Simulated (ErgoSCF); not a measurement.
# AlH (SMILES [AlH]) at 3 levels

We compute a comparison of 3 runs (HF/STO-2G, HF/def2-TZVP, B3LYP/def2-SVP) of AlH. 

The results are computed with ErgoSCF 3.8.

6 further runs of the same task are left out: 4 that didn't finish, 2 set aside as unsound or not needed.

## Step 1: The molecule

The species is AlH (2 atoms), meant as a singlet with charge 0. As SMILES, `[AlH]`. The shape comes from GFN2-xTB, which is rough for such elements, and wasn't checked as a minimum.

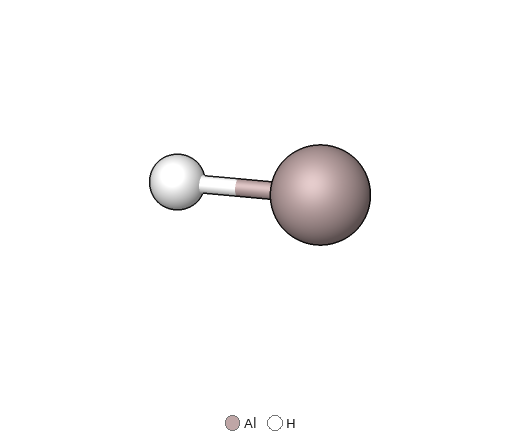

Viewed from a chosen angle; aluminium light grey, hydrogen white.

## Step 2: The energy at HF/STO-2G (run 1)

Contents of input.ego:

```
set_nthreads(1)
molecule_inline
Al 0.00000000 0.00000000 0.00000000
H  0.00000000 0.00000000 3.04901641
EOF
scf.shift_using_prev_density_matrix = 0.3
scf.use_diagonalization = 1
charge = 0
tmpdir = "."
basis = "STO-2G"
scf.output_mulliken_pop = 1
scf.max_number_of_iterations = 79
run "HF"
```

The run is started by

```console
$ ergo input.ego
```

What it wrote:

```text
[...]
INSC SCF_general constructor, number of basis functions: 10
[...]
INSC Energy   1 =       -198.02678763072
[...]
INDE E_LUMO =          0.16860887940
[...]
INSC Energy  14 =       -232.76330374719  ( diff     -0.000000000000057 )
[...]
RESC CONVERGED after  14 iterations.
RESC FINAL ENERGY:       -232.76330374719
[...]
INSC SCF: dipole_moment_x [atomic units] =       0.00000000
INSC SCF: dipole_moment_y [atomic units] =      -0.00000000
INSC SCF: dipole_moment_z [atomic units] =       0.36714279
[...]
```

Run time: 0.38 s. Hardware: 1 thread of Intel Xeon 6975P-C (Granite Rapids), shared host; peak memory 0.26 GiB.

## Step 3: The energy at HF/def2-TZVP (run 2)

Contents of input.ego:

```
set_nthreads("env")
molecule_inline Angstrom
Al 0.000000 0.000000 0.000000
H  0.000000 0.000000 1.613470
EOF
tmpdir = "."
scf.output_mulliken_pop = 1
scf.max_number_of_iterations = 120
basis = "def2-TZVP"
scf.use_diagonalization = 1
run "HF"
```

The basis set def2-TZVP is read from a file made from the Basis Set Exchange's data (not shown).

The run is started by

```console
$ ergo < input.ego
```

What it wrote:

```text
[...]
INSC SCF_general constructor, number of basis functions: 43
[...]
INSC Energy   1 =        -91.06033083734
[...]
INDE E_LUMO =          0.03091311310
[...]
INSC Energy  11 =       -242.45745963451  ( diff     -0.000000000000711 )
[...]
RESC CONVERGED after  11 iterations.
RESC FINAL ENERGY:       -242.45745963451
[...]
INSC SCF: dipole_moment_x [atomic units] =       0.00000000
INSC SCF: dipole_moment_y [atomic units] =       0.00000000
INSC SCF: dipole_moment_z [atomic units] =       0.08988927
[...]
```

Run time: 1.7 s. Hardware: 1 thread of Intel Xeon 6975P-C (Granite Rapids), shared host; peak memory 0.26 GiB.

## Step 4: The energy at B3LYP/def2-SVP (run 3)

Contents of run.inp:

```
set_nthreads(1)
molecule_inline Angstrom
Al     0.000000     0.000000     0.000000
H      0.000000     0.000000     1.613470
EOF
scf.output_mulliken_pop = 1
scf.max_number_of_iterations = 120
XC.radint = 1e-11
XC.sparse_mode = 0
XC.angint = 41
tmpdir = "."
basis = "def2-SVP"
scf.use_diagonalization = 1
run "B3LYP-G"
```

The basis set def2-SVP is read from a file made from the Basis Set Exchange's data (not shown).

The run is started by

```console
$ ergo run.inp
```

What it wrote:

```text
[...]
INDF Weighted mixed functional:
[...]
INSC Energy   1 =       -115.36501269093
[...]
INDE E_LUMO =         -0.06977267353
[...]
INSC Energy  10 =       -242.91800618478  ( diff     -0.000000000000853 )
[...]
RESC CONVERGED after  10 iterations.
RESC FINAL ENERGY:       -242.91800618478
[...]
INSC SCF: dipole_moment_x [atomic units] =       0.00000000
INSC SCF: dipole_moment_y [atomic units] =       0.00000000
INSC SCF: dipole_moment_z [atomic units] =       0.07193646
[...]
```

Run time: 0.86 s. Hardware: 1 thread of Intel Xeon 6975P-C (Granite Rapids), shared host; peak memory 0.26 GiB.

## Step 5: Overview of the runs

```
run           level  iteration cap  level shift  energy (Eh)  dipole moment (D)  wall time
  1       HF/STO-2G             79          0.3  -232.763304               0.93     0.38 s
  2    HF/def2-TZVP            120            –  -242.457460               0.23      1.7 s
  3  B3LYP/def2-SVP            120            –  -242.918006               0.18     0.86 s
```

## Step 6: Results

| quantity | value |
| --- | --- |
| run 3: total energy | -242.91801 Eh |
| run 3: dipole moment | 0.18 D |

What this shows: The dipole moment (its size) runs from 0.18 D (B3LYP/def2-SVP) to 0.93 D (HF/STO-2G). The two ends differ in method and basis. In run 1 the basis is minimal, so the values are rough. All runs together took 2.9 s, the longest 1.7 s.
